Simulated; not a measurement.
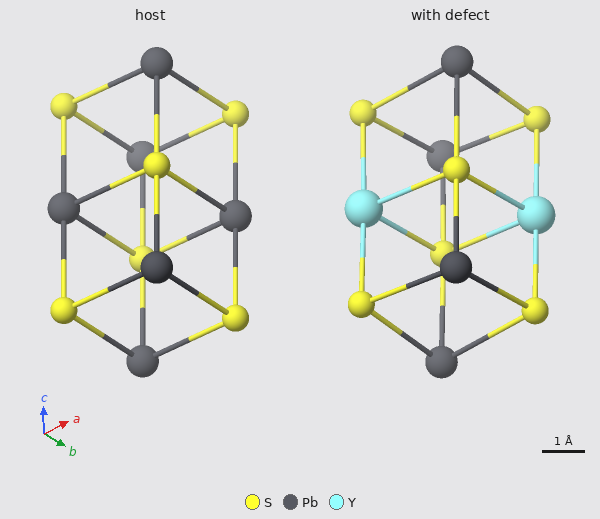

Left: perfect PbS. Right: the same region with a pair of point defects, after relaxing the atoms in a supercell of 64 sites. Style: ball-and-stick. Shown: the atoms within 4.6 Å of one point, from a free direction.

Computed with an electronic-structure code, DFT, PBEsol, PAW, plane waves. (plane-wave cutoff 420 eV; k-point mesh 1 × 1 × 1; mesh shifted by (0.25, 0.25, 0.25); collinear spin) Fermi-Dirac smearing of 0.01 eV. The axes drawn are those of the host's conventional cell.

**What kind of defect was made?**

Two lead atoms are replaced by yttrium, the two sites 4.2 Å apart.

The charge state of the cell is 0.

**How does the lattice respond?**

One site: in the host the Pb atom has 6 S at 2.95 Å; the Y atom ends with 6 S at 2.75 to 2.81 Å. The other site: in the host the Pb atom has 6 S at 2.95 Å; the Y atom ends with 6 S at 2.75 to 2.81 Å. Of the host's atoms, a sulfur atom moves furthest from its site, by 0.22 Å. The cell ends without a net magnetic moment.

The run behind this (64 atoms in its input, 3 SCF iterations) needed 12 s (wall time) on one NVIDIA GB200 GPU, with 8 threads of Arm Neoverse V2. The machine was shared, so the time is rough. The program was a development build.
